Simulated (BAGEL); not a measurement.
**Si2NH6Cl (SMILES N[SiH]([SiH3])Cl): PBE0/6-31G(d) (density fitting with cc-pvqz-jkfit, spherical functions)**

What is the energy change on altering one bond length of Si2NH6Cl at PBE0/6-31G* (density fitting with cc-pvqz-jkfit, spherical functions)? 

Program for the calculation: BAGEL 1.2.2.

1 further run of the same task is left out (set aside as unsound or not needed).

## (1) The system as given

The species is Si2NH6Cl (10 atoms), meant as a singlet with charge 0. As SMILES, `N[SiH]([SiH3])Cl`. Geometry: relaxed at PBE0-D4/def2-TZVP. This is one conformer, not always the lowest.

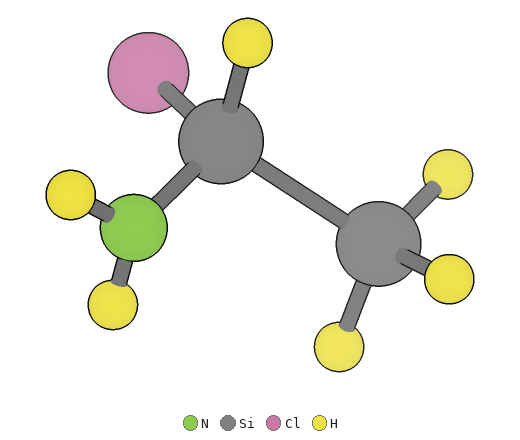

Viewed from a chosen angle; nitrogen green, silicon grey, chlorine pink, hydrogen yellow.

## (2) The energy at PBE0/6-31G(d) (density fitting with cc-pvqz-jkfit, spherical functions)

Contents of job.json:

```json
{ "bagel" : [

{
  "title" : "molecule",
  "basis" : "6-31gs.json",
  "df_basis" : "cc-pvqz-jkfit",
  "angstrom" : true,
  "geometry" : [
    { "atom" : "N", "xyz" : [      -0.500400,       1.640400,      -0.476600 ] },
    { "atom" : "Si", "xyz" : [      -0.088700,       0.024400,      -0.834700 ] },
    { "atom" : "Si", "xyz" : [       0.678000,      -1.030800,       1.103600 ] },
    { "atom" : "Cl", "xyz" : [      -1.669600,      -1.135800,      -1.538400 ] },
    { "atom" : "H", "xyz" : [      -1.066800,       1.857300,       0.327900 ] },
    { "atom" : "H", "xyz" : [      -0.657600,       2.302300,      -1.220500 ] },
    { "atom" : "H", "xyz" : [       0.889100,       0.060000,      -1.948200 ] },
    { "atom" : "H", "xyz" : [       0.872200,      -2.482600,       0.855100 ] },
    { "atom" : "H", "xyz" : [      -0.336100,      -0.853800,       2.179500 ] },
    { "atom" : "H", "xyz" : [       1.962900,      -0.432600,       1.555400 ] }
  ]
},

{ "title" : "ks", "xc_func" : "pbe0" },

{ "title" : "print", "file" : "orbitals.molden", "orbitals" : true }

]}
```

The basis set 6-31G* is read from a file made from the Basis Set Exchange's data (not shown).

Started as:

```sh
$ BAGEL_NUM_THREADS=1 BAGEL job.json > job.out
```

The program printed:

```text
* using 1 threads per process

  ===============================================================
  ===============================================================

  *** Geometry ***

  { "atom" : "N", "xyz" : [     -0.945619,      3.099907,     -0.900643 ] },
  { "atom" : "Si", "xyz" : [     -0.167619,      0.046109,     -1.577354 ] },
  { "atom" : "Si", "xyz" : [      1.281234,     -1.947930,      2.085502 ] },
  { "atom" : "Cl", "xyz" : [     -3.155087,     -2.146351,     -2.907155 ] },
  { "atom" : "H", "xyz" : [     -2.015960,      3.509788,      0.619641 ] },
  { "atom" : "H", "xyz" : [     -1.242684,      4.350716,     -2.306411 ] },
  { "atom" : "H", "xyz" : [      1.680155,      0.113384,     -3.681564 ] },
  { "atom" : "H", "xyz" : [      1.648219,     -4.691434,      1.615905 ] },
  { "atom" : "H", "xyz" : [     -0.635137,     -1.613448,      4.118658 ] },
  { "atom" : "H", "xyz" : [      3.709343,     -0.817496,      2.939280 ] },

  Number of auxiliary basis functions:      856

  Since a DF basis is specified, we compute 2- and 3-index integrals:
    o Being stored without compression. Storage requirement is 0.044 GB

  Number of basis functions:       80
  Number of electrons      :       58

    * METHOD: MOLECULE                             0.98

  *** Kohn-Sham DFT ***

    * Removing 18471 points whose weight is below 1.00e-10
    * Grid points: 130589

  === Nuclear Repulsion ===
   274.2857916591

       - DIIS with orbital gradients will be used.

  === KS iteration (pbe0 / 6-31gs.json) ===
      0      -1055.25537043          0.12410015           0.69
      1      -1040.73389430          0.19998984           0.66
      2      -1005.63722226          0.13517576           0.66
      3      -1067.85614476          0.10752032           0.64
      4      -1090.95333094          0.06720065           0.65
      5      -1095.30022192          0.04810070           0.66
      6      -1096.76206592          0.01869541           0.65
      7      -1097.07026691          0.00632551           0.65
      8      -1097.08894942          0.00201174           0.66
      9      -1097.09206442          0.00071644           0.65
     10      -1097.09238804          0.00015431           0.65
     11      -1097.09240533          0.00002166           0.65
     12      -1097.09240561          0.00000646           0.65
     13      -1097.09240563          0.00000370           0.65
     14      -1097.09240564          0.00000122           0.65
     15      -1097.09240565          0.00000019           0.65
     16      -1097.09240565          0.00000009           0.65
     17      -1097.09240565          0.00000003           0.63
     18      -1097.09240565          0.00000001           0.64
    * SCF iteration converged.

    * Permanent dipole moment:
           (   -0.165481,    -0.866435,    -0.285498) a.u.

    * METHOD: KS                                  13.15

    * METHOD: PRINT                                0.01

  ===============================================================
```

Wall time 14 s (1 thread of Arm Neoverse V1, shared host); peak memory 0.55 GiB.

## (3) The distorted shape at the same level

Contents of dft.json:

```json
{ "bagel": [

{
  "title": "molecule",
  "basis": "6-31gs.json",
  "df_basis": "cc-pvqz-jkfit",
  "angstrom": true,
  "geometry": [
    { "atom": "N", "xyz": [      -0.597501,       2.366308,      -0.352349 ] },
    { "atom": "Si", "xyz": [      -0.185801,       0.750308,      -0.710449 ] },
    { "atom": "Si", "xyz": [       0.580899,      -0.304892,       1.227851 ] },
    { "atom": "Cl", "xyz": [      -1.766701,      -0.409892,      -1.414149 ] },
    { "atom": "H", "xyz": [      -1.163901,       2.583208,       0.452151 ] },
    { "atom": "H", "xyz": [      -0.754701,       3.028208,      -1.096249 ] },
    { "atom": "H", "xyz": [       0.791999,       0.785908,      -1.823949 ] },
    { "atom": "H", "xyz": [       0.872200,      -2.482600,       0.855100 ] },
    { "atom": "H", "xyz": [      -0.433201,      -0.127892,       2.303751 ] },
    { "atom": "H", "xyz": [       1.865799,       0.293308,       1.679651 ] }
  ]
},

{
  "title": "ks",
  "xc_func": "pbe0"
},

{
  "title": "print",
  "file": "orbitals.molden",
  "orbitals": true
}

]}
```

The basis set 6-31G* is read from a file made from the Basis Set Exchange's data (not shown).

Started as:

```sh
$ BAGEL_NUM_THREADS=1 BAGEL dft.json > dft.out
```

The program printed:

```text
* using 1 threads per process

  ===============================================================
  ===============================================================

  *** Geometry ***

  { "atom" : "N", "xyz" : [     -1.129113,      4.471674,     -0.665843 ] },
  { "atom" : "Si", "xyz" : [     -0.351113,      1.417877,     -1.342554 ] },
  { "atom" : "Si", "xyz" : [      1.097740,     -0.576162,      2.320302 ] },
  { "atom" : "Cl", "xyz" : [     -3.338581,     -0.774584,     -2.672354 ] },
  { "atom" : "H", "xyz" : [     -2.199454,      4.881556,      0.854442 ] },
  { "atom" : "H", "xyz" : [     -1.426178,      5.722484,     -2.071610 ] },
  { "atom" : "H", "xyz" : [      1.496661,      1.485151,     -3.446764 ] },
  { "atom" : "H", "xyz" : [      1.648219,     -4.691434,      1.615905 ] },
  { "atom" : "H", "xyz" : [     -0.818631,     -0.241681,      4.353458 ] },
  { "atom" : "H", "xyz" : [      3.525849,      0.554272,      3.174080 ] },

  Number of auxiliary basis functions:      856

  Since a DF basis is specified, we compute 2- and 3-index integrals:
    o Being stored without compression. Storage requirement is 0.044 GB

  Number of basis functions:       80
  Number of electrons      :       58

    * METHOD: MOLECULE                             0.99

  *** Kohn-Sham DFT ***

    * Removing 18004 points whose weight is below 1.00e-10
    * Grid points: 131056

  === Nuclear Repulsion ===
   271.8501204690

       - DIIS with orbital gradients will be used.

  === KS iteration (pbe0 / 6-31gs.json) ===
      0      -1054.68215162          0.12725977           0.72
      1      -1045.51703559          0.14834704           0.68
      2      -1026.42069919          0.12171926           0.70
      3      -1072.63839935          0.10635773           0.71
      4      -1086.68440343          0.07775864           0.71
      5      -1091.71252920          0.06139389           0.70
      6      -1096.61970740          0.02170238           0.69
      7      -1096.99306500          0.00501118           0.72
      8      -1097.00873270          0.00386209           0.73
      9      -1097.01836336          0.00111946           0.73
     10      -1097.01936289          0.00019502           0.70
     11      -1097.01939054          0.00010404           0.73
     12      -1097.01939861          0.00001630           0.72
     13      -1097.01939873          0.00000680           0.71
     14      -1097.01939876          0.00000110           0.71
     15      -1097.01939877          0.00000043           0.69
     16      -1097.01939877          0.00000017           0.67
     17      -1097.01939877          0.00000004           0.68
     18      -1097.01939877          0.00000002           0.68
     19      -1097.01939877          0.00000001           0.68
    * SCF iteration converged.

    * Permanent dipole moment:
           (   -0.071030,    -1.279515,    -0.288294) a.u.

    * METHOD: KS                                  14.86

    * METHOD: PRINT                                0.01

  ===============================================================
```

Run time: 16 s. Hardware: 1 thread of Arm Neoverse V1, shared host; peak memory 0.55 GiB.

## (4) Summary of results

At PBE0/6-31G* (density fitting with cc-pvqz-jkfit, spherical functions):

| quantity | value |
| --- | --- |
| first shape: total energy | -1097.09241 Eh |
| first shape: dipole moment | 2.36 D |
| first shape: HOMO energy | -7.79 eV |
| first shape: LUMO energy | 0.17 eV |
| first shape: HOMO–LUMO gap | 7.97 eV |
| distorted shape: total energy | -1097.01940 Eh |
| distorted shape: dipole moment | 3.34 D |
| distorted shape: HOMO energy | -7.75 eV |
| distorted shape: LUMO energy | -1.57 eV |
| distorted shape: HOMO–LUMO gap | 6.18 eV |
| energy change with the Si3–H8 bond stretched from 1.486 to 2.228 Å | 1.987 eV |

What this shows: With the Si3–H8 bond stretched from 1.486 to 2.228 Å the energy rises by 1.99 eV (192 kJ/mol). The first shape isn't relaxed at this level, so the change isn't measured from a minimum.
